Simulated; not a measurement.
Single-point calculation, with input and output: TaO2

TaO2 (3 atoms in the cell), computed with DFT r2SCAN, spin-orbit coupling, plane waves, PAW.

The structure was built on a prototype by a generator; it need not be a known phase. The run did not end well. It belongs to a series of runs on one base structure; here: spin axis: a conventional axis. Figures and captions count atoms from 1; the log counts them from 0 in places.

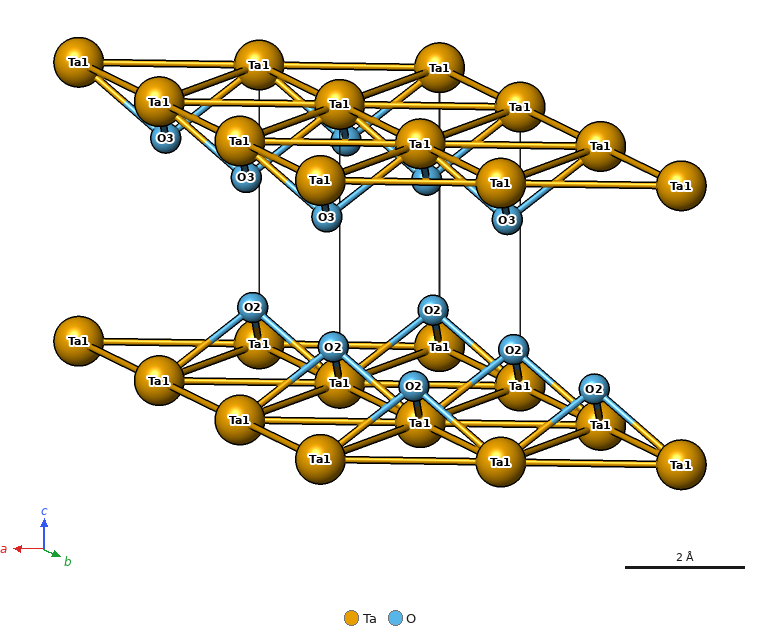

Fig. 1: The input geometry (ball-and-stick view of the cell of the calculation, repeated 2 × 3 × 1, seen at an oblique angle; atoms are numbered from 1 in the order of the input). An atom can appear more than once, as a periodic image. Near neighbours in the periodic cell (some may lie outside the picture): Ta has 6 O at 2.07 Å and 6 Ta at 3.06 Å; O has 3 Ta at 2.07 Å.

### Outcome

- outcome: stopped at the time limit
- space group (tolerance 0.01 Å): P-3m1 (164)
- hardware: 1 thread of Arm Neoverse V1, 24 GiB of memory available, shared host
- wall time: 20 min
- peak memory: 2.2 GiB

### Diagnosis

The run was cut off by its time limit, so the output is incomplete. The electronic state found may not be the lowest one.

### The input
```yaml
crystal:
  lattice:
    - [3.0581142731, 0.0, 0.0]
    - [-1.5290571365, 2.6484046482, 0.0]
    - [0.0, 0.0, 4.8659074844]
  atoms:
    - { symbol: Ta, position: [0.0, 0.0, 0.0], spin: 1.0, spin_axis: [1.0, 0.0, 0.0] }
    - { symbol: O, position: [0.3333333333, 0.6666666667, 0.2215345398] }
    - { symbol: O, position: [0.6666666667, 0.3333333333, 0.7784654602] }
basis:
  ecutwfc: 500
kpoints:
  mp_grid: { grid: [18, 18, 10] }
hamiltonian:
  xc: r2scan
scf:
  occupations: { method: gaussian, width: 0.1 }
  convergence: { dr2_threshold: 1.0e-10 }
output:
  forces: true
  stress: true
  eigenvalues: true
  populations: true
magnetization:
  noncollinear: true
  spin_orbit: true
```

Launch command:
```bash
dft run input.yaml --threads 1 --pin off --max-ram 2560MiB --backend cpu --events-out ev --progress --plain --runs-dir out
```

### What the program printed
```
Engine: dft, aarch64-unknown-linux-gnu
Pseudopotentials: kind: paw_fr
Pseudopotential: Ta, paw_fr, valence charge 13, recommended cutoff 500 eV (meta_gga), Ta.paw#standard-fr
Pseudopotential: O, paw_fr, valence charge 6, recommended cutoff 500 eV (meta_gga), O.paw#standard-fr
Functional definition: r2SCAN
  parameter k0 = 0.174
  parameter k1 = 0.065
  parameter a1 = 4.9479
  exchange = r2scan_x(k0 = k0, k1 = k1, a1 = a1)
  correlation = r2scan_c
Crystal: 3 atoms, lattice volume = 39.410 Å³
Basis set: ecut = 500 eV, 989 PW (Γ), exchange–correlation on 96×96×144 points (64 copies of the dense FFT grid, shifted against one another)
Bands: 34, of which v1, the nominal top of the filled ones, is band 25 counted from 1 (24 counted from 0)
Symmetry: 4 space group operations
Magnetic group: BNS 12.58 (UNI 65), of the structure as read, at distance tolerance 3.4e-5 Å
k-points: 866 of 3240
Projection manifold: j_resolved (fully-relativistic pseudo-atomic orbitals)
Non-local potential: Ta, projectors of the file, l = 0: 3, l = 1: 4, l = 2: 4, l = 3: 2
Non-local potential: O, projectors of the file, l = 0: 2, l = 1: 4, l = 2: 2
PAW form: soft (Blöchl's): semilocal exchange-correlation on the pseudo side does not see the compensation charge
PAW frozen core: Ta, regenerated for the run's functional (the file was generated under x = pbe(κ = 0.804, μ = 0.2195149727645171), c = pbe(β = 0.06672455060314922))
PAW frozen core: O, regenerated for the run's functional (the file was generated under x = pbe(κ = 0.804, μ = 0.2195149727645171), c = pbe(β = 0.06672455060314922))
PAW one-centre angular grid: Ta, 590 points (default); XC on 160 Gauss nodes
PAW one-centre angular grid: O, 302 points (default); XC on 160 Gauss nodes
Initial density: superposition of atomic densities (chi_scale 0.1, normalization cell, long waves kept (reshape's long-wave potential 0.06 eV rms))
Starting moments: Σ|m| = 1 μB on 1 of 3 sites
Initial wavefunctions: pseudopotential atomic-orbital guess
Functional: x = r2scan, c = r2scan; τ floored in thin density (d = 2e-4 eV/Å³)
SCF iter   1: F=—  HF=-11059.735008 eV  |F-HF|=—  |Δ(HF+E_count)|=         —  Δρ=5.42e-2  dr2=1.42e0  dr2_τ=6.58e-2  dr2_m=1.69e-1  ethr=3.10e-3  |M|=6.17e-1 ∫|m|=6.21e-1 μB  |m|>n=0.0e0 m-floor=0.0e0 τ_xc=9.4e-13  β_m=1.00  ⟨swp⟩=7.4  Hψ=159623  notcnv=0
preconditioner: auto → none  [metal: Δε(μ)=0.002 eV  Ē_g=12.738 eV  σ=0.100 eV  W_gap=0.01  n_scr=8 (ndim 8)  ℏωp=24.4 eV  f_vac=0.024  D(μ)=1.80/eV (n_scr^D=22)  sad-step TF]
SCF iter   2: F=—  HF=-11059.845763 eV  |F-HF|=—  |Δ(HF+E_count)|=   1.11e-1  Δρ=4.21e-2  dr2=9.39e-1  dr2_τ=6.94e-3  dr2_m=2.23e-3  ethr=3.10e-3  |M|=6.28e-1 ∫|m|=6.32e-1 μB  |m|>n=0.0e0 m-floor=0.0e0 τ_xc=1.5e-3  β_m=1.00  ⟨swp⟩=2.0  Hψ=40471  notcnv=0  defer=3086  κ⁻¹=1.0e0(r=1)
SCF iter   3: F=—  HF=-11059.724111 eV  |F-HF|=—  |Δ(HF+E_count)|=   1.22e-1  Δρ=1.25e-2  dr2=1.02e-1  dr2_τ=2.73e-3  dr2_m=1.52e-4  ethr=3.10e-3  |M|=6.27e-1 ∫|m|=6.32e-1 μB  |m|>n=0.0e0 m-floor=0.0e0 τ_xc=3.2e-3  β_m=1.00  ⟨swp⟩=2.2  Hψ=45744  notcnv=0  defer=3088  κ⁻¹=3.2e-2(r=2)
SCF iter   4: F=—  HF=-11059.716186 eV  |F-HF|=—  |Δ(HF+E_count)|=   7.93e-3  Δρ=1.08e-2  dr2=3.16e-2  dr2_τ=1.55e-3  dr2_m=5.25e-5  ethr=4.08e-4  |M|=6.20e-1 ∫|m|=6.25e-1 μB  |m|>n=0.0e0 m-floor=0.0e0 τ_xc=4.4e-3  β_m=1.00  ⟨swp⟩=2.1  Hψ=42015  notcnv=0  defer=3088  κ⁻¹=2.1e-3(r=3)
SCF iter   5: F=—  HF=-11059.740398 eV  |F-HF|=—  |Δ(HF+E_count)|=   2.42e-2  Δρ=5.54e-3  dr2=1.43e-2  dr2_τ=2.64e-4  dr2_m=1.94e-5  ethr=1.27e-4  |M|=6.19e-1 ∫|m|=6.24e-1 μB  |m|>n=0.0e0 m-floor=0.0e0 τ_xc=5.3e-3  β_m=1.00  ⟨swp⟩=2.0  Hψ=48970  notcnv=0  defer=3179  κ⁻¹=3.8e-4(r=4)
SCF iter   6: F=—  HF=-11059.737289 eV  |F-HF|=—  |Δ(HF+E_count)|=   3.11e-3  Δρ=1.15e-3  dr2=5.36e-4  dr2_τ=9.67e-5  dr2_m=1.50e-5  ethr=5.72e-5  |M|=6.24e-1 ∫|m|=6.29e-1 μB  |m|>n=0.0e0 m-floor=0.0e0 τ_xc=5.8e-3  β_m=1.00  ⟨swp⟩=2.3  Hψ=42462  notcnv=0  defer=3179  κ⁻¹=1.1e-4(r=5)
SCF iter   7: F=—  HF=-11059.737621 eV  |F-HF|=—  |Δ(HF+E_count)|=   3.31e-4  Δρ=7.02e-4  dr2=1.40e-4  dr2_τ=6.03e-6  dr2_m=1.01e-5  ethr=2.14e-6  |M|=6.30e-1 ∫|m|=6.35e-1 μB  |m|>n=0.0e0 m-floor=0.0e0 τ_xc=6.3e-3  β_m=1.00  ⟨swp⟩=2.1  Hψ=38810  notcnv=0  defer=3179  κ⁻¹=3.1e-5(r=6)
SCF iter   8: F=—  HF=-11059.737771 eV  |F-HF|=—  |Δ(HF+E_count)|=   1.50e-4  Δρ=2.09e-4  dr2=5.51e-6  dr2_τ=9.42e-7  dr2_m=5.37e-6  ethr=5.61e-7  |M|=6.34e-1 ∫|m|=6.39e-1 μB  |m|>n=0.0e0 m-floor=0.0e0 τ_xc=6.6e-3  β_m=1.00  ⟨swp⟩=2.0  Hψ=40136  notcnv=0  defer=3179  κ⁻¹=1.8e-7(r=7)
SCF iter   9: F=—  HF=-11059.737837 eV  |F-HF|=—  |Δ(HF+E_count)|=   6.62e-5  Δρ=1.67e-4  dr2=2.05e-6  dr2_τ=3.89e-7  dr2_m=3.27e-6  ethr=2.20e-8  |M|=6.37e-1 ∫|m|=6.43e-1 μB  |m|>n=0.0e0 m-floor=0.0e0 τ_xc=6.9e-3  β_m=1.00  ⟨swp⟩=2.0  Hψ=48150  notcnv=0  defer=3179  κ⁻¹=1.3e-8(r=8)
SCF iter  10: F=—  HF=-11059.737872 eV  |F-HF|=—  |Δ(HF+E_count)|=   3.46e-5  Δρ=1.27e-4  dr2=2.39e-7  dr2_τ=2.09e-7  dr2_m=1.85e-6  ethr=8.22e-9  |M|=6.40e-1 ∫|m|=6.45e-1 μB  |m|>n=0.0e0 m-floor=0.0e0 τ_xc=7.1e-3  β_m=1.20  ⟨swp⟩=2.0  Hψ=48746  notcnv=0  defer=3179
Mixer restart at iter 10: flushing history
spin-set hold released at iteration 10 (site moments contracting): the magnetisation degrees of freedom join the quasi-Newton model from the next iteration; the mixer history was flushed
SCF iter  11: F=—  HF=-11059.737891 eV  |F-HF|=—  |Δ(HF+E_count)|=   1.97e-5  Δρ=8.72e-5  dr2=1.27e-7  dr2_τ=1.46e-7  dr2_m=9.03e-7  ethr=9.55e-10  |M|=6.42e-1 ∫|m|=6.47e-1 μB  |m|>n=0.0e0 m-floor=0.0e0 τ_xc=7.2e-3  β_m=1.20  ⟨swp⟩=3.0  Hψ=57228  notcnv=0  defer=3179  κ⁻¹=1.0e0(r=1)
SCF iter  12: F=—  HF=-11059.737911 eV  |F-HF|=—  |Δ(HF+E_count)|=   1.96e-5  Δρ=2.84e-5  dr2=8.01e-8  dr2_τ=1.51e-8  dr2_m=1.02e-7  ethr=5.10e-10  |M|=6.46e-1 ∫|m|=6.52e-1 μB  |m|>n=0.0e0 m-floor=0.0e0 τ_xc=7.5e-3  β_m=1.20  ⟨swp⟩=3.8  Hψ=77170  notcnv=0  defer=3179  κ⁻¹=1.6e-1(r=2)
SCF iter  13: F=—  HF=-11059.737914 eV  |F-HF|=—  |Δ(HF+E_count)|=   3.20e-6  Δρ=1.51e-5  dr2=2.94e-8  dr2_τ=8.62e-10  dr2_m=2.87e-9  ethr=3.20e-10  |M|=6.48e-1 ∫|m|=6.53e-1 μB  |m|>n=0.0e0 m-floor=0.0e0 τ_xc=7.6e-3  β_m=1.20  ⟨swp⟩=3.0  Hψ=58668  notcnv=0  defer=3179  κ⁻¹=1.5e-2(r=3)
SCF iter  14: F=—  HF=-11059.737915 eV  |F-HF|=—  |Δ(HF+E_count)|=   7.60e-7  Δρ=4.97e-6  dr2=3.12e-9  dr2_τ=1.12e-10  dr2_m=5.10e-10  ethr=1.18e-10  |M|=6.48e-1 ∫|m|=6.54e-1 μB  |m|>n=0.0e0 m-floor=0.0e0 τ_xc=7.6e-3  β_m=1.20  ⟨swp⟩=2.5  Hψ=49135  notcnv=0  defer=3179  κ⁻¹=2.6e-3(r=4)
SCF iter  15: F=—  HF=-11059.737915 eV  |F-HF|=—  |Δ(HF+E_count)|=   9.77e-8  Δρ=1.75e-6  dr2=4.56e-10  dr2_τ=1.65e-11  dr2_m=7.81e-11  ethr=1.25e-11  |M|=6.48e-1 ∫|m|=6.54e-1 μB  |m|>n=0.0e0 m-floor=0.0e0 τ_xc=7.6e-3  β_m=1.20  ⟨swp⟩=3.0  Hψ=54452  notcnv=0  defer=3179  κ⁻¹=7.2e-4(r=5)
SCF iter  16: F=—  HF=-11059.737915 eV  |F-HF|=—  |Δ(HF+E_count)|=   1.40e-8  Δρ=3.62e-7  dr2=1.77e-11  dr2_τ=1.63e-12  dr2_m=1.78e-11  ethr=1.00e-12  |M|=6.48e-1 ∫|m|=6.54e-1 μB  |m|>n=0.0e0 m-floor=0.0e0 τ_xc=7.6e-3  β_m=1.20  ⟨swp⟩=13.1  Hψ=158232  notcnv=0  κ⁻¹=4.6e-5(r=6)
SCF iter  17: F=—  HF=-11059.737915 eV  |F-HF|=—  |Δ(HF+E_count)|=  5.88e-10  Δρ=2.13e-7  dr2=5.73e-12  dr2_τ=3.55e-13  dr2_m=4.40e-12  ethr=1.00e-12  |M|=6.48e-1 ∫|m|=6.54e-1 μB  |m|>n=0.0e0 m-floor=0.0e0 τ_xc=7.6e-3  β_m=1.20  ⟨swp⟩=4.4  Hψ=91411  notcnv=0  κ⁻¹=9.5e-6(r=7)
```

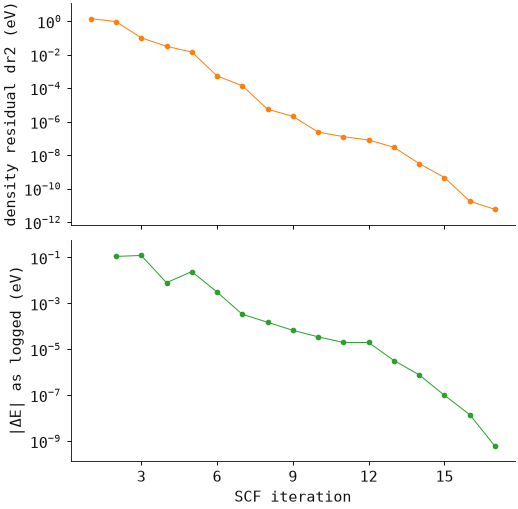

Fig. 2: Convergence of the self-consistent field: density residual dr2 and size of the energy change against the SCF iteration. The run ended after 17 iterations.
